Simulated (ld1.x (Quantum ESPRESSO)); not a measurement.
# Er: generating and testing an ultrasoft potential

Aim: build the potential from the settings below, then test how well it stands in for the atom: other configurations, scattering, ghost states and the plane-wave cutoff that it needs.

Method: ld1.x (Quantum ESPRESSO) 7.5, LDA (PW92), scalar-relativistic.

### 1 Settings

Typed settings, in words:

```json
{
 "element": "erbium (Er, Z = 68)",
 "type": "ultrasoft",
 "frozen core": "[Kr] 4d10",
 "valence charge": "22",
 "reference configuration": "4f12 5s2 5p6 5d0 6s2 6p0",
 "partial waves": "5s (bound): rcut 1.60, rcutus 2.25 bohr; 6s (bound): rcut 1.60, rcutus 2.25 bohr; 5p (bound): rcut 2.00, rcutus 2.15 bohr; 6p (bound, empty): rcut 2.00, rcutus 2.15 bohr; 5d (bound, empty): rcut 1.80, rcutus 2.50 bohr; 5d channel at 1 Ry: rcut 1.80, rcutus 2.50 bohr; 4f (bound): rcut 1.35, rcutus 1.45 bohr; 4f channel at 0.9 Ry: rcut 1.35, rcutus 1.45 bohr",
 "local potential": "all-electron potential smoothed inside 2.20 bohr (lloc = -1)",
 "core correction": "a·sin(br)/r model core inside 1.40 bohr",
 "augmentation charge": "PSQ, radius 1.25 bohr"
}
```

The nodes and maxima of the atom's own shells, from an earlier all-electron run, set the scale for the radii.

All-electron outer shells of the reference configuration (LDA (PW92), scalar-relativistic, ld1.x):

| shell | level (eV) | outermost node (bohr) | outermost maximum (bohr) |
| --- | --- | --- | --- |
| 4p | -313.93 | 0.27 | 0.49 |
| 4d | -165.20 | 0.25 | 0.51 |
| 5s | -52.02 | 0.60 | 1.11 |
| 5p | -26.53 | 0.65 | 1.28 |
| 6s | -3.99 | 1.52 | 3.30 |
| 4f | -3.36 | – | 0.51 |
| 6p | -1.18 | 1.87 | 4.74 |
| 5d | -1.08 | 0.73 | 2.13 |

### 2 Generating the potential

Input file Er.in:

```
 &input
   title='Er', zed=68., rel=1, dft='PW', iswitch=3,
   config='[Xe] 4f12 5d0 6s2 6p0',
   nld=4, rlderiv=2.70, eminld=-6.0, emaxld=5.0, deld=0.02
 /
 &inputp
   pseudotype=3, tm=.true., lloc=-1, rcloc=2.20,
   nlcc=.true., rcore=1.40,
   which_augfun='PSQ', rmatch_augfun=1.25,
   file_pseudopw='Er.UPF', file_wfcaegen='ae.wfc', file_wfcncgen='nc.wfc', file_beta='beta', file_chi='chi', file_wfcusgen='us.wfc'
 /
8
5S  1  0   2.00   0.00  1.60  2.25  0.0
6S  2  0   2.00   0.00  1.60  2.25  0.0
5P  2  1   6.00   0.00  2.00  2.15  0.0
6P  3  1   0.00   0.00  2.00  2.15  0.0
5D  3  2   0.00   0.00  1.80  2.50  0.0
5D  3  2   0.00   1.00  1.80  2.50  0.0
4F  4  3  12.00   0.00  1.35  1.45  0.0
4F  4  3   0.00   0.90  1.35  1.45  0.0
 &test
   configts(1)='4f12 5s2 5p6 5d0 6s2 6p0'
 /
```

Started as:

```
$ ld1.x < Er.in > Er.out
```

The output, Er.out (without the banner and most projector matrices):

```text
     Program LD1 v.7.5
     --------------------------- All-electron run ----------------------------

     Er
     scalar relativistic calculation

     atomic number is 68.00
     dft =PW   lsd =0 sic =0 latt =0  beta=0.20 tr2=1.0E-14
     Exchange-correlation= PW
                           (   1   4   0   0   0   0   0)
     mesh =1267 r(mesh) = 100.03222 a.u. xmin = -7.00 dx = 0.01250
     1 Ry =  13.60569312 eV, c = 137.03599908

     n l     nl                  e(Ry)          e(Ha)          e(eV)
     1 0     1S 1( 2.00)     -4213.3430     -2106.6715    -57325.4523
     2 0     2S 1( 2.00)      -707.9059      -353.9529     -9631.5498
     2 1     2P 1( 6.00)      -626.3537      -313.1768     -8521.9759
     3 0     3S 1( 2.00)      -158.5735       -79.2868     -2157.5024
     3 1     3P 1( 6.00)      -133.7693       -66.8847     -1820.0246
     4 0     4S 1( 2.00)       -31.2352       -15.6176      -424.9764
     4 1     4P 1( 6.00)       -23.0735       -11.5367      -313.9309
     3 2     3D 1(10.00)      -102.6669       -51.3335     -1396.8545
     5 0     5S 1( 2.00)        -3.8237        -1.9118       -52.0237
     5 1     5P 1( 6.00)        -1.9498        -0.9749       -26.5290
     4 2     4D 1(10.00)       -12.1420        -6.0710      -165.2007
     4 3     4F 1(12.00)        -0.2467        -0.1234        -3.3571
     5 2     5D 1( 0.00)        -0.0793        -0.0396        -1.0783
     6 0     6S 1( 2.00)        -0.2929        -0.1465        -3.9857
     6 1     6P 1( 0.00)        -0.0869        -0.0434        -1.1821

     final scf error:  4.8E-16 reached in  33 iterations

     Etot =  -26156.218164 Ry,  -13078.109082 Ha, -355873.477592 eV

     Ekin =   28354.541356 Ry,   14177.270678 Ha,  385783.188329 eV
     Encl =  -64212.190631 Ry,  -32106.095316 Ha, -873651.360485 eV
     Eh   =   10240.155640 Ry,    5120.077820 Ha,  139324.415164 eV
     Exc  =    -538.724528 Ry,    -269.362264 Ha,   -7329.720600 eV

     normalization and overlap integrals

     s(1S/1S) =  1.000000  <r> =   0.0204  <r2> =    0.0006  r(max) =   0.0128
     s(2S/2S) =  1.000000  <r> =   0.0865  <r2> =    0.0088  r(max) =   0.0728
     s(2P/2P) =  1.000000  <r> =   0.0767  <r2> =    0.0072  r(max) =   0.0596
     s(3S/3S) =  1.000000  <r> =   0.2256  <r2> =    0.0581  r(max) =   0.2081
     s(3P/3P) =  1.000000  <r> =   0.2247  <r2> =    0.0585  r(max) =   0.2030
     s(4S/4S) =  1.000000  <r> =   0.5084  <r2> =    0.2919  r(max) =   0.4750
     s(4P/4P) =  1.000000  <r> =   0.5394  <r2> =    0.3312  r(max) =   0.4931
     s(3D/3D) =  1.000000  <r> =   0.2039  <r2> =    0.0488  r(max) =   0.1662
     s(5S/5S) =  1.000000  <r> =   1.2525  <r2> =    1.7697  r(max) =   1.1113
     s(5P/5P) =  1.000000  <r> =   1.4986  <r2> =    2.5675  r(max) =   1.2751
     s(4D/4D) =  1.000000  <r> =   0.5840  <r2> =    0.3963  r(max) =   0.5120
     s(4F/4F) =  1.000001  <r> =   0.8323  <r2> =    0.9759  r(max) =   0.5056
     s(5D/5D) =  1.000000  <r> =   3.5344  <r2> =   16.2915  r(max) =   2.1287
     s(6S/6S) =  1.000000  <r> =   3.9623  <r2> =   17.9335  r(max) =   3.2969
     s(6P/6P) =  1.000000  <r> =   5.7727  <r2> =   38.5593  r(max) =   4.7374

     ------------------------ End of All-electron run ------------------------

     --------------------- Generating US pseudopotential ---------------------

      Generating local potential from pseudized AE potential:
      Matching radius rcloc =   2.2000

      Local pseudo, rcloc= 2.183 Estimated cut-off energy=     5.23 Ry

      Computing core charge for nlcc:

       r > 1.41 : true rho core
       r < 1.41 : rho core = a sin(br)/r    a=   0.66  b=   2.03

      Integrated core pseudo-charge :   0.52
      Wfc-us  5S rcutus= 2.238  Estimated cut-off energy=    11.26 Ry
      Wfc-us  6S rcutus= 2.238  Estimated cut-off energy=    22.95 Ry
      Wfc-us  5P rcutus= 2.129  Estimated cut-off energy=    18.41 Ry
      Wfc-us  6P rcutus= 2.129  Estimated cut-off energy=    32.32 Ry
      Wfc-us  5D rcutus= 2.473  Estimated cut-off energy=    18.28 Ry
      Wfc-us  5D rcutus= 2.473  Estimated cut-off energy=    23.38 Ry
      Wfc-us  4F rcutus= 1.463  Estimated cut-off energy=    74.56 Ry
      Wfc-us  4F rcutus= 1.463  Estimated cut-off energy=   120.15 Ry

     Q pseudized with Bessel functions
     Expected ecutrho=     378.9648 due to l1=  3   l2=  3

     ------------------- End of pseudopotential generation -------------------

     [... the all-electron block is printed once more ...]


     Computing logarithmic derivative in   2.71628
     Computing logarithmic derivative in   2.71628
     Computing the partial wave expansion
     R is outside the sphere for l=    0 j= 0.00
     R is outside the sphere for l=    0 j= 0.00
     R is outside the sphere for l=    1 j= 0.00
     R is outside the sphere for l=    1 j= 0.00
     R is outside the sphere for l=    2 j= 0.00
     R is outside the sphere for l=    2 j= 0.00
     R is outside the sphere for l=    3 j= 0.00
     R is outside the sphere for l=    3 j= 0.00

     ---------------------- Testing the pseudopotential ----------------------

     Er
     scalar relativistic calculation

     atomic number is 68.00   valence charge is 22.00
     dft =PW   lsd =0 sic =0 latt =0  beta=0.20 tr2=1.0E-14
     mesh =1267 r(mesh) = 100.03222 xmin = -7.00 dx = 0.01250

     n l     nl             e AE (Ry)        e PS (Ry)    De AE-PS (Ry)
     4 3     4F   1(12.00)       -0.24675       -0.24671       -0.00004
     1 0     5S   1( 2.00)       -3.82367       -3.82364       -0.00003
     2 1     5P   1( 6.00)       -1.94984       -1.94982       -0.00003
     3 2     5D   1( 0.00)       -0.07925       -0.07925       -0.00001
     2 0     6S   1( 2.00)       -0.29294       -0.29294       -0.00001
     3 1     6P   1( 0.00)       -0.08688       -0.08688       -0.00000

     eps = 2.2E-15  iter =  9

     Etot =  -26156.218164 Ry,  -13078.109082 Ha, -355873.477592 eV
     Etotps =  -378.814360 Ry,    -189.407180 Ha,   -5154.031935 eV

     Ekin =      72.661222 Ry,      36.330611 Ha,     988.606290 eV
     Encl =    -807.912323 Ry,    -403.956162 Ha,  -10992.207139 eV
     Ehrt =     366.128365 Ry,     183.064182 Ha,    4981.430175 eV
     Ecxc =     -36.366685 Ry,     -18.183343 Ha,    -494.793961 eV
     (Ecc =      -0.325123 Ry,      -0.162561 Ha,      -4.423518 eV)
     Epseu=      26.675061 Ry,      13.337531 Ha,     362.932699 eV

     ---------------------- End of pseudopotential test ----------------------
```

Run time: 2.2 s. Hardware: 1 thread of Neoverse-V1, shared host. This counts the later configuration tests of the new file too.

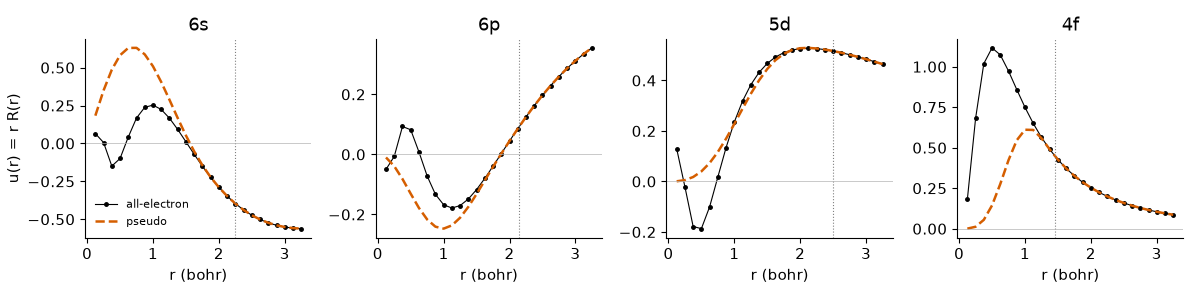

Bound waves of the atom and their pseudo partners (6s, 6p, 5d, 4f), with the matching radii dotted. The curves join 26 sampled radii, too few to resolve the innermost nodes.

### 3 Configuration tests

Input file Er.test.in:

```
 &input
   title='Er', zed=68., rel=1, dft='PW', iswitch=2,
   config='[Xe] 4f12 5d0 6s2 6p0'
 /
 &test
   file_pseudo='Er.UPF', nconf=10,
   configts(1)='4f12 5s2 5p6 5d0 6s2 6p0',
   configts(2)='4f12 5s2 5p6 5d0 6s1 6p0',
   configts(3)='4f12 5s2 5p6 5d0 6s0 6p0',
   configts(4)='4f11 5s2 5p6 5d0 6s0 6p0',
   configts(5)='4f10 5s2 5p6 5d0 6s0 6p0',
   configts(6)='4f12 5s2 5p6 5d1 6s0 6p0',
   configts(7)='4f12 5s2 5p6 5d0 6s0 6p1',
   configts(8)='4f11 5s2 5p6 5d1 6s2 6p0',
   configts(9)='4f12 5s2 5p6 5d0 6s2 6p0', lsdts(9)=1,
   configts(10)='4f12 5s2 5p6 5d0 6s1 6p0', lsdts(10)=1
 /
```

Started as:

```
$ ld1.x < Er.test.in > Er.test.out
```

Er.test.out, the pseudopotential blocks, each with the warnings that came before it:

```text
     ---------------------- Testing the pseudopotential ----------------------

     Er
     scalar relativistic calculation

     atomic number is 68.00   valence charge is 22.00
     dft =PW   lsd =0 sic =0 latt =0  beta=0.20 tr2=1.0E-14
     mesh =1267 r(mesh) = 100.03222 xmin = -7.00 dx = 0.01250

     n l     nl             e AE (Ry)        e PS (Ry)    De AE-PS (Ry)
     4 3     4F   1(12.00)       -0.24675       -0.24671       -0.00004
     1 0     5S   1( 2.00)       -3.82367       -3.82364       -0.00003
     2 1     5P   1( 6.00)       -1.94984       -1.94982       -0.00003
     3 2     5D   1( 0.00)       -0.07925       -0.07925       -0.00001
     2 0     6S   1( 2.00)       -0.29294       -0.29294       -0.00001
     3 1     6P   1( 0.00)       -0.08688       -0.08688       -0.00000

     eps = 2.2E-15  iter =  9

     Etot =  -26156.218164 Ry,  -13078.109082 Ha, -355873.477592 eV
     Etotps =  -378.814360 Ry,    -189.407180 Ha,   -5154.031935 eV

     Ekin =      72.661222 Ry,      36.330611 Ha,     988.606290 eV
     Encl =    -807.912323 Ry,    -403.956162 Ha,  -10992.207139 eV
     Ehrt =     366.128365 Ry,     183.064182 Ha,    4981.430175 eV
     Ecxc =     -36.366685 Ry,     -18.183343 Ha,    -494.793961 eV
     (Ecc =      -0.325123 Ry,      -0.162561 Ha,      -4.423518 eV)
     Epseu=      26.675061 Ry,      13.337531 Ha,     362.932699 eV

     ---------------------- End of pseudopotential test ----------------------

     ---------------------- Testing the pseudopotential ----------------------

     Er
     [...]
     n l     nl             e AE (Ry)        e PS (Ry)    De AE-PS (Ry)
     4 3     4F   1(12.00)       -0.73681       -0.73708        0.00027
     1 0     5S   1( 2.00)       -4.31912       -4.31813       -0.00099
     2 1     5P   1( 6.00)       -2.44368       -2.44264       -0.00104
     3 2     5D   1( 0.00)       -0.51023       -0.50968       -0.00054
     2 0     6S   1( 1.00)       -0.68584       -0.68563       -0.00021
     3 1     6P   1( 0.00)       -0.41302       -0.41310        0.00009

     eps = 9.8E-15  iter =  8

     Etot =  -26155.733148 Ry,  -13077.866574 Ha, -355866.878623 eV
     Etotps =  -378.329255 Ry,    -189.164628 Ha,   -5147.431748 eV
     dEtot_ae =       0.485015 Ry
     dEtot_ps =       0.485105 Ry,   Delta E=      -0.000089 Ry

     [...]
     ---------------------- End of pseudopotential test ----------------------

     ---------------------- Testing the pseudopotential ----------------------

     Er
     [...]
     n l     nl             e AE (Ry)        e PS (Ry)    De AE-PS (Ry)
     4 3     4F   1(12.00)       -1.30493       -1.30589        0.00096
     1 0     5S   1( 2.00)       -4.89487       -4.89194       -0.00293
     2 1     5P   1( 6.00)       -3.01511       -3.01207       -0.00303
     3 2     5D   1( 0.00)       -1.00410       -1.00210       -0.00200
     2 0     6S   1( 0.00)       -1.09403       -1.09312       -0.00091
     3 1     6P   1( 0.00)       -0.74535       -0.74670        0.00135

     eps = 7.9E-16  iter = 13

     Etot =  -26154.839323 Ry,  -13077.419661 Ha, -355854.717506 eV
     Etotps =  -377.435532 Ry,    -188.717766 Ha,   -5135.272021 eV
     dEtot_ae =       1.378841 Ry
     dEtot_ps =       1.378828 Ry,   Delta E=       0.000013 Ry

     [...]
     ---------------------- End of pseudopotential test ----------------------

     Warning: n=1, l=0 expected 0 nodes, found 1
     Warning: n=2, l=1 expected 0 nodes, found 1
     Warning: n=4, l=3 expected 0 nodes, found 1
     ---------------------- Testing the pseudopotential ----------------------

     Er
     [...]
     n l     nl             e AE (Ry)        e PS (Ry)    De AE-PS (Ry)
     4 3     4F   1(11.00)       -2.63071       -2.61966       -0.01105  !
     1 0     5S   1( 2.00)       -6.04778       -6.04545       -0.00233
     2 1     5P   1( 6.00)       -4.08984       -4.08821       -0.00164
     3 2     5D   1( 0.00)       -1.85230       -1.85219       -0.00011
     2 0     6S   1( 0.00)       -1.73864       -1.74003        0.00138
     3 1     6P   1( 0.00)       -1.29035       -1.32976        0.03941  !

     eps = 9.3E-15  iter = 21

     Etot =  -26152.887813 Ry,  -13076.443907 Ha, -355828.165869 eV
     Etotps =  -375.490502 Ry,    -187.745251 Ha,   -5108.808539 eV
     dEtot_ae =       3.330350 Ry
     dEtot_ps =       3.323858 Ry,   Delta E=       0.006492 Ry

     [...]
     ---------------------- End of pseudopotential test ----------------------
```

6 tests gave no usable energy difference (4f10 5s2 5p6 5d0 6s0 6p0; 4f12 5s2 5p6 5d1 6s0 6p0; 4f12 5s2 5p6 5d0 6s0 6p1; 4f11 5s2 5p6 5d1 6s2 6p0); the test run stopped with "negative rho".

The tests as a table, with energies relative to 4f12 5s2 5p6 5d0 6s2 6p0. A star marks tests that logged a warning.

```csv
valence configuration,charge,ΔE all-electron (eV),error AE − PS (meV)
4f12 5s2 5p6 5d0 6s1 6p0,+1,6.599,-1.2
4f12 5s2 5p6 5d0 6s0 6p0,+2,18.760,+0.2
4f11 5s2 5p6 5d0 6s0 6p0 *,+3,45.312,+88
```

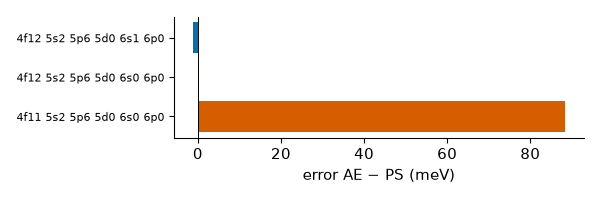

Error of the potential in each test configuration.

### 4 Logarithmic derivatives

Taken from the files of the generation run. The phase is arctan(r·u′/u) with u = r·R, unwrapped, with energies in Ry. A pole is an energy at which the radial function vanishes at the test radius. The pseudo phase is shifted by a multiple of π to meet the all-electron one at the reference energy. Levels narrower than the energy grid can be missing from the poles. Left out: p, where the overlap operator is not positive , so their phases aren't trusted. The last column is the largest difference on the grid between −1 and +1 Ry.

| channel | radius (bohr) | reference (Ry) | poles AE | poles PS | window around the reference with phases within 0.05 rad (Ry) | largest difference near zero (rad) |
| --- | --- | --- | --- | --- | --- | --- |
| s | 2.72 | -0.29 | -3.76, 3.09 | -3.76, 3.15 | the whole range | 0.002 |
| d | 2.72 | -0.08 | 0.98 | 0.98, 4.23 | below 3.0 | 0.000 |
| f | 2.72 | -0.25 | -0.21, 4.17 | -0.21, 4.19 | the whole range | 0.001 |

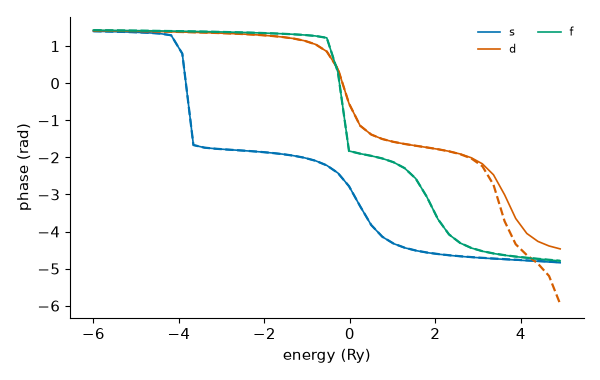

All-electron (solid) and pseudo (dashed) phases against energy.

### 5 Cutoff and ghost test in a Bessel basis

This step uses the generator's waves and projectors in a separate script. Basis: spherical Bessel functions vanishing at 20 bohr, q² up to the cutoff; potential fixed at the reference.

No cutoffs are read. The overlap operator is not positive in p (lowest eigenvalue -4.268), so the test is not defined there. The ghost test is not conclusive.

### 6 What came out

```
                                                quantity                                                                                  value
                                                 cutoffs                                                                         not determined
                                            bound ghosts                                                                         not determined
                            largest test error (AE − PS)  +88 meV, for 4f11 5s2 5p6 5d0 6s0 6p0 (this test logged a warning) (6 tests unsolved)
largest phase difference near zero energy, channels read                                                                              0.002 rad
         lowest eigenvalue of the overlap (Bessel basis)                                                                             -4.268 (p)
               density cutoff estimated by the generator                                                                                 379 Ry
```

The overlap operator is not positive definite in p, so a plane-wave run would break down once the basis is large enough. The worst unpolarised test, 4f11 5s2 5p6 5d0 6s0 6p0, is off by 88 meV on 45.3 eV; by total energies transferability rates as fair where solved. That test lies far up in energy; among those under 40 eV, nearer to bonding, the largest error is 1.2 meV. The test run broke off, so later configurations gave nothing; the verdict rests on few tests. No cutoffs are read. Ghosts could not be judged. Near zero energy the phases of the channels with partial waves that could be evaluated agree within 0.002 rad.
